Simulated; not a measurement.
```sh
dft run in.yaml --threads 2 --pin off --events-out ev --progress --plain --max-ram 4352MiB
```

```yaml
crystal:
  periodic: [false, false, false]
  atoms:
    - {symbol: N, position_ang: [1.048226, 0.190414, 0.839991]}
    - {symbol: C, position_ang: [0.079609, 0.014382, 0.063720]}
    - {symbol: Si, position_ang: [-1.233427, -0.224079, -0.988418]}
    - {symbol: H, position_ang: [-2.067873, -1.402483, -0.727072]}
    - {symbol: H, position_ang: [-1.400677, 0.772366, -2.052554]}
    - {symbol: H, position_ang: [0.967186, 0.738655, 1.698705]}
    - {symbol: H, position_ang: [1.973040, -0.204476, 0.657487]}
basis:
  gaussian: {orbitals: def2-TZVPP}
total_charge: 1
hamiltonian: {xc: r2scan, dispersion: d4}
```

What structure does this define?

It has 7 atoms: 1 carbon, 4 hydrogen, 1 nitrogen and 1 silicon (CH4NSi(+)). This geometry has C2v symmetry. Coordination: 1 N trigonal planar; 1 C linear; 1 Si trigonal planar.

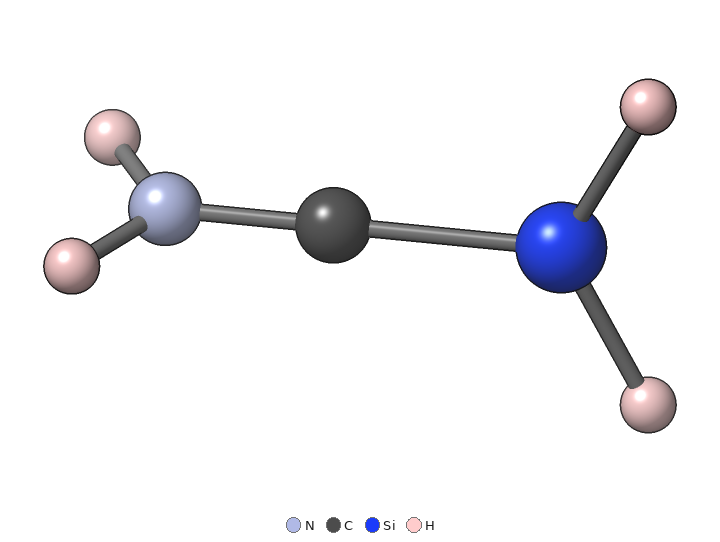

The r2SCAN-D4/def2-TZVPP run behind this (7 atoms in its input) took 2.8 s (wall time) on 2 threads of Arm Neoverse V1. The host was shared with other jobs. The program was a development build.
